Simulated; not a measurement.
# Geometry relaxation, with input and output: C3H13AlSi (part 2 of 2)

The same run, continued: C3H13AlSi; RKS PBE-D4/6-31G*. It belongs to a series of runs on one base structure; here: end point A relaxed.

Geometry of the input (Å):
```
Al 0.0162  -0.3687  -0.0108
H  -0.0025  -0.4552  1.5603
C  1.7383  -0.2114  -0.9690
H  2.2126  -1.1794  -1.2115
H  1.6009  0.3285  -1.9240
H  2.4698  0.3554  -0.3647
C  -1.6878  -0.2350  -1.0205
H  -2.2869  -1.1572  -0.8850
H  -2.3034  0.5649  -0.5601
C  -1.4916  0.0606  -2.5227
H  -2.4402  0.0411  -3.0923
H  -1.0451  1.0592  -2.6737
H  -0.8101  -0.6669  -3.0015
Si 0.1197  2.8953  1.2797
H  0.7529  3.3762  2.5415
H  0.9449  3.3044  0.1019
H  -1.2617  3.4456  1.1395
H  0.0422  1.4127  1.3447
```

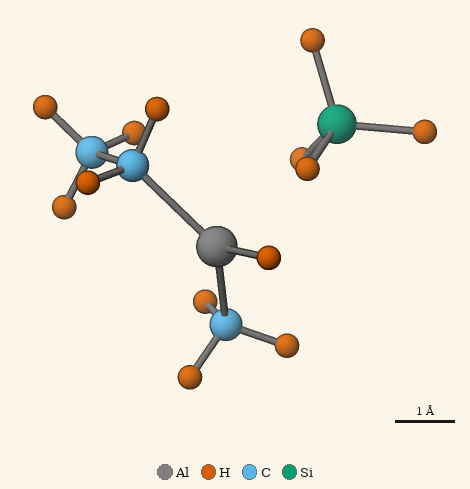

The geometry at step 11 of the log (ball-and-stick view, seen at a tilt).

Trajectory as extended XYZ, continued
```
18
Properties=species:S:1:pos:R:3:forces:R:3 step=4 energy=-17783.26441
Al    0.0304   -0.4569    0.0214    0.0008   0.2889   0.0431
H    -0.0061   -1.0307    1.5298    0.0048  -0.0747  -0.0018
C     1.7619   -0.1897   -0.9025   -0.0303  -0.0636   0.0109
H     2.1767   -1.1791   -1.1754    0.0565   0.0127  -0.0502
H     1.6556    0.3881   -1.8382    0.0036  -0.0276   0.0252
H     2.5290    0.3051   -0.2806   -0.0322  -0.0117   0.0282
C    -1.6726   -0.2227   -0.9818    0.0256  -0.0824   0.0060
H    -2.2204   -1.1829   -0.8806   -0.0465   0.0114  -0.0345
H    -2.3314    0.5205   -0.4895    0.0443  -0.0174   0.0400
C    -1.4999    0.1283   -2.4717   -0.0187  -0.0336  -0.0127
H    -2.4641    0.1496   -3.0151    0.0125   0.0143   0.0037
H    -1.0284    1.1181   -2.6067    0.0065   0.0098   0.0093
H    -0.8525   -0.6021   -2.9908   -0.0155   0.0164  -0.0077
Si    0.1002    2.9888    1.1624   -0.0169  -0.0212  -0.0899
H     0.7374    3.4088    2.4477    0.0083   0.0002   0.0070
H     0.9271    3.4171   -0.0092   -0.0162   0.0098   0.0226
H    -1.2921    3.5271    1.0538    0.0206   0.0016   0.0035
H     0.0173    1.4829    1.1586   -0.0071  -0.0329  -0.0026
18
Properties=species:S:1:pos:R:3:forces:R:3 step=5 energy=-17783.24493 accepted=F
Al    0.0330   -0.4107   -0.0197    0.1686  -0.4781   0.4556
H     0.0698   -1.1058    1.4560   -0.1292   0.1344  -0.0674
C     1.8224   -0.2335   -0.8401   -0.0324   0.3140  -0.2580
H     2.2156   -1.2151   -1.1696   -0.0743   0.0054   0.0556
H     1.8054    0.4181   -1.7362    0.1177  -0.0479   0.0662
H     2.5630    0.1808   -0.1276   -0.0848  -0.0431  -0.0654
C    -1.6985   -0.2729   -0.9786   -0.0019   0.1116  -0.1461
H    -2.2056   -1.2613   -0.9378    0.1034   0.0536   0.0568
H    -2.3756    0.4092   -0.4216    0.0289  -0.0360  -0.0823
C    -1.5561    0.1794   -2.4478   -0.0107   0.0992   0.0243
H    -2.5260    0.2319   -2.9769   -0.0238  -0.0197   0.0010
H    -1.1005    1.1860   -2.5174   -0.0095  -0.0444  -0.0184
H    -0.9055   -0.5024   -3.0283   -0.0405   0.0336   0.0522
Si    0.0866    3.0204    1.0905    0.0122  -0.0492   0.0296
H     0.7401    3.4215    2.3752   -0.0098  -0.0034  -0.0207
H     0.9070    3.4505   -0.0805    0.0069   0.0036  -0.0318
H    -1.3028    3.5630    1.0005   -0.0105   0.0047  -0.0062
H    -0.0043    1.5112    1.0911   -0.0102  -0.0383  -0.0449
18
Properties=species:S:1:pos:R:3:forces:R:3 step=6 energy=-17783.27957
Al    0.0399   -0.4368    0.0348    0.0170  -0.0377   0.0955
H     0.0109   -1.0910    1.5217   -0.0100   0.0452  -0.0762
C     1.7857   -0.1921   -0.8649   -0.0154  -0.0319  -0.0149
H     2.1889   -1.1766   -1.1745    0.0015   0.0297   0.0046
H     1.7181    0.4267   -1.7766    0.0001   0.0082   0.0012
H     2.5444    0.2584   -0.2015    0.0203   0.0011   0.0144
C    -1.6675   -0.2312   -0.9637    0.0172  -0.0281  -0.0604
H    -2.2015   -1.2015   -0.8922   -0.0033   0.0055  -0.0029
H    -2.3299    0.4837   -0.4377   -0.0143   0.0132   0.0157
C    -1.5166    0.1730   -2.4442   -0.0154   0.0117   0.0319
H    -2.4877    0.2196   -2.9735    0.0035   0.0032   0.0161
H    -1.0434    1.1662   -2.5498    0.0057   0.0034   0.0021
H    -0.8805   -0.5394   -2.9997    0.0009   0.0034   0.0030
Si    0.0835    2.9661    1.0867    0.0018   0.0175  -0.0140
H     0.7279    3.3753    2.3731   -0.0001  -0.0159  -0.0115
H     0.9075    3.4018   -0.0821   -0.0084  -0.0159  -0.0030
H    -1.3064    3.5100    0.9911    0.0046  -0.0157  -0.0051
H    -0.0053    1.4581    1.0843   -0.0056   0.0029   0.0035
18
Properties=species:S:1:pos:R:3:forces:R:3 step=8 energy=-17783.28854
Al    0.0560   -0.4733    0.0629    0.0042  -0.0539  -0.0233
H     0.0158   -1.1307    1.5377   -0.0103   0.0110   0.0346
C     1.8132   -0.2114   -0.8091    0.0801   0.0773  -0.0374
H     2.2005   -1.1714   -1.2056   -0.0212   0.0454   0.0215
H     1.7709    0.4924   -1.6636    0.0090  -0.0662   0.0818
H     2.5763    0.1615   -0.0971   -0.0640  -0.0389  -0.0773
C    -1.6530   -0.2685   -0.9331   -0.0748   0.0569  -0.0867
H    -2.1587   -1.2586   -0.9487    0.0410   0.0663  -0.0066
H    -2.3371    0.3787   -0.3411    0.0552  -0.0720  -0.0651
C    -1.5218    0.2754   -2.3741    0.0330  -0.0182   0.0727
H    -2.4989    0.3625   -2.8867    0.0025  -0.0018   0.0162
H    -1.0576    1.2813   -2.3929   -0.0203  -0.0661   0.0067
H    -0.8851   -0.3792   -3.0003   -0.0336   0.0570   0.0547
Si    0.0527    2.9314    0.9501    0.0076  -0.0098   0.0166
H     0.7124    3.3463    2.2261    0.0009   0.0157  -0.0109
H     0.8667    3.3380   -0.2345   -0.0003  -0.0149  -0.0103
H    -1.3379    3.4705    0.8585   -0.0069   0.0037  -0.0018
H    -0.0464    1.4253    0.9829   -0.0022   0.0085   0.0145
18
Properties=species:S:1:pos:R:3:forces:R:3 step=9 energy=-17783.29269
Al    0.0587   -0.4952    0.0745   -0.0015  -0.0266  -0.0252
H     0.0105   -1.1371    1.5560   -0.0051   0.0038   0.0272
C     1.8175   -0.2244   -0.7928    0.0888   0.0629  -0.0493
H     2.1999   -1.1768   -1.2136   -0.0277   0.0642   0.0307
H     1.7773    0.5000   -1.6308    0.0057  -0.0816   0.0918
H     2.5839    0.1283   -0.0738   -0.0688  -0.0386  -0.0789
C    -1.6471   -0.2930   -0.9280   -0.1123   0.0610  -0.1097
H    -2.1270   -1.2958   -0.9960    0.0614   0.1203  -0.0038
H    -2.3533    0.3077   -0.3104    0.0885  -0.0941  -0.0974
C    -1.5195    0.3239   -2.3423    0.0637  -0.0367   0.0979
H    -2.4959    0.4154   -2.8559    0.0108  -0.0026   0.0191
H    -1.0757    1.3405   -2.3100   -0.0393  -0.1133   0.0037
H    -0.8651   -0.2878   -2.9957   -0.0621   0.0830   0.0879
Si    0.0443    2.9215    0.9032    0.0115  -0.0123   0.0037
H     0.7154    3.3705    2.1618   -0.0002   0.0102  -0.0144
H     0.8502    3.2923   -0.2993   -0.0058  -0.0150   0.0001
H    -1.3451    3.4634    0.8076   -0.0060   0.0038  -0.0018
H    -0.0607    1.4168    0.9768   -0.0016   0.0117   0.0185
18
Properties=species:S:1:pos:R:3:forces:R:3 step=11 energy=-17783.30453
Al    0.0603   -0.5098    0.1024   -0.0045  -0.0094   0.0071
H     0.0016   -1.1408    1.5912   -0.0008   0.0030  -0.0136
C     1.8187   -0.2366   -0.7652    0.0424   0.0072  -0.0236
H     2.1893   -1.1862   -1.2007   -0.0155   0.0381   0.0216
H     1.7779    0.4958   -1.5930   -0.0006  -0.0332   0.0377
H     2.5923    0.0999   -0.0500   -0.0228  -0.0128  -0.0292
C    -1.6317   -0.3191   -0.9243   -0.1751   0.0296  -0.1302
H    -2.0403   -1.3431   -1.1029    0.0804   0.1949   0.0247
H    -2.3964    0.1719   -0.2780    0.1354  -0.0910  -0.1294
C    -1.5101    0.4324   -2.2752    0.1328  -0.0342   0.1212
H    -2.4771    0.5014   -2.8093    0.0189   0.0049   0.0111
H    -1.1397    1.4722   -2.1376   -0.0672  -0.1835  -0.0215
H    -0.7931   -0.0712   -2.9582   -0.1198   0.0964   0.1318
Si    0.0262    2.8676    0.8150    0.0623  -0.0292  -0.0017
H     0.7487    3.4514    1.9919   -0.0315  -0.0262  -0.0650
H     0.7947    3.0885   -0.4516   -0.0420  -0.0206   0.0620
H    -1.3594    3.4179    0.7053    0.0016  -0.0046  -0.0015
H    -0.0938    1.3781    1.0713    0.0063   0.0703  -0.0015
18
Properties=species:S:1:pos:R:3:forces:R:3 step=12 energy=-17783.31011
Al    0.0606   -0.5119    0.1124   -0.0025   0.0034   0.0044
H    -0.0032   -1.1486    1.5969   -0.0016  -0.0050   0.0007
C     1.8212   -0.2399   -0.7509    0.0183  -0.0033  -0.0068
H     2.1908   -1.1914   -1.1808   -0.0029   0.0117   0.0069
H     1.7812    0.4875   -1.5817    0.0003  -0.0102   0.0117
H     2.5948    0.0989   -0.0380   -0.0105  -0.0034  -0.0096
C    -1.6257   -0.3210   -0.9234   -0.1448   0.0209  -0.1044
H    -2.0030   -1.3475   -1.1438    0.0595   0.1546   0.0282
H    -2.4112    0.1252   -0.2723    0.1180  -0.0663  -0.0989
C    -1.5089    0.4778   -2.2445    0.1209  -0.0207   0.0908
H    -2.4695    0.5323   -2.7914    0.0155   0.0084   0.0029
H    -1.1762    1.5234   -2.0675   -0.0570  -0.1558  -0.0266
H    -0.7649    0.0225   -2.9310   -0.1098   0.0733   0.1082
Si    0.0189    2.8392    0.7760    0.0623  -0.0338   0.0009
H     0.7632    3.4772    1.9104   -0.0323  -0.0288  -0.0598
H     0.7651    2.9979   -0.5125   -0.0399  -0.0113   0.0624
H    -1.3681    3.3851    0.6652    0.0001  -0.0035  -0.0013
H    -0.0968    1.3635    1.1082    0.0064   0.0698  -0.0097
18
Properties=species:S:1:pos:R:3:forces:R:3 step=13 energy=-17783.31425
Al    0.0629   -0.5146    0.1213    0.0004   0.0039  -0.0075
H    -0.0091   -1.1616    1.6009   -0.0023  -0.0016   0.0016
C     1.8274   -0.2486   -0.7362    0.0016  -0.0079   0.0074
H     2.2004   -1.2039   -1.1525    0.0036  -0.0053  -0.0002
H     1.7905    0.4690   -1.5747   -0.0004   0.0037  -0.0038
H     2.5965    0.0993   -0.0236    0.0039   0.0028   0.0024
C    -1.6174   -0.3186   -0.9238   -0.0860   0.0120  -0.0563
H    -1.9667   -1.3441   -1.1806    0.0306   0.0869   0.0205
H    -2.4168    0.0857   -0.2664    0.0677  -0.0347  -0.0559
C    -1.5110    0.5224   -2.2151    0.0888  -0.0010   0.0425
H    -2.4656    0.5626   -2.7732    0.0094   0.0060  -0.0006
H    -1.2170    1.5712   -2.0031   -0.0378  -0.1067  -0.0215
H    -0.7445    0.1152   -2.9044   -0.0792   0.0439   0.0731
Si    0.0098    2.8128    0.7376    0.0516  -0.0186   0.0085
H     0.7729    3.4974    1.8309   -0.0314  -0.0276  -0.0463
H     0.7307    2.9260   -0.5685   -0.0278  -0.0104   0.0498
H    -1.3814    3.3484    0.6303   -0.0011  -0.0026   0.0030
H    -0.0936    1.3517    1.1328    0.0085   0.0572  -0.0166
18
Properties=species:S:1:pos:R:3:forces:R:3 step=15 energy=-17783.31636
Al    0.0662   -0.5145    0.1210    0.0019  -0.0044  -0.0139
H    -0.0217   -1.1650    1.5987   -0.0016   0.0036  -0.0009
C     1.8417   -0.2700   -0.7211    0.0013  -0.0024  -0.0035
H     2.2252   -1.2373   -1.0995   -0.0034   0.0063   0.0051
H     1.8166    0.4208   -1.5826    0.0008  -0.0037   0.0069
H     2.5977    0.1038   -0.0073    0.0029  -0.0001  -0.0024
C    -1.6102   -0.3148   -0.9313    0.0091   0.0034   0.0120
H    -1.9267   -1.3394   -1.2188   -0.0034  -0.0121  -0.0014
H    -2.4198    0.0438   -0.2658   -0.0094   0.0034   0.0050
C    -1.5267    0.5632   -2.1934    0.0000   0.0088  -0.0127
H    -2.4741    0.5755   -2.7652    0.0033  -0.0027   0.0022
H    -1.2891    1.6155   -1.9501   -0.0014   0.0009   0.0031
H    -0.7353    0.2150   -2.8810   -0.0001  -0.0012  -0.0007
Si    0.0068    2.7969    0.7098   -0.0025   0.0343   0.0023
H     0.7764    3.5206    1.7685   -0.0019  -0.0106   0.0041
H     0.7004    2.8976   -0.6082    0.0028  -0.0214  -0.0003
H    -1.3934    3.3111    0.6154   -0.0042  -0.0095   0.0055
H    -0.0659    1.3475    1.1423    0.0057   0.0072  -0.0104
18
Properties=species:S:1:pos:R:3:forces:R:3 step=16 energy=-17783.31657
Al    0.0673   -0.5132    0.1193   -0.0005   0.0030  -0.0037
H    -0.0229   -1.1612    1.5978   -0.0004   0.0005  -0.0007
C     1.8445   -0.2724   -0.7201   -0.0007  -0.0004  -0.0013
H     2.2281   -1.2413   -1.0937   -0.0006   0.0009   0.0015
H     1.8220    0.4152   -1.5841    0.0003  -0.0011   0.0025
H     2.5993    0.1035   -0.0061    0.0007  -0.0002  -0.0007
C    -1.6098   -0.3133   -0.9318    0.0082  -0.0011   0.0069
H    -1.9242   -1.3387   -1.2198   -0.0031  -0.0055  -0.0019
H    -2.4198    0.0428   -0.2652   -0.0049   0.0021   0.0027
C    -1.5292    0.5660   -2.1933   -0.0066   0.0020  -0.0060
H    -2.4760    0.5740   -2.7661   -0.0002  -0.0022   0.0010
H    -1.2974    1.6191   -1.9488    0.0014   0.0065   0.0044
H    -0.7357    0.2223   -2.8804    0.0059  -0.0032  -0.0044
Si    0.0060    2.7995    0.7088   -0.0045  -0.0035   0.0016
H     0.7764    3.5196    1.7686   -0.0001   0.0043   0.0011
H     0.6985    2.8922   -0.6102    0.0020   0.0011  -0.0035
H    -1.3971    3.3062    0.6175    0.0019   0.0022   0.0012
H    -0.0620    1.3499    1.1391    0.0011  -0.0054  -0.0009
```

Results in brief

| quantity | value |
| --- | --- |
| outcome | converged |
| total energy | −17783.3166 eV |
| mean-field energy | −17782.9461 eV |
| largest force (length of the vector) at the end | 0.011 eV/Å |
| hardware | 4 threads of Arm Neoverse V1, 24 GiB of memory available, shared host |
| wall time | 31 s (CPU time 1.9 min) |
| peak memory | 0.17 GiB |
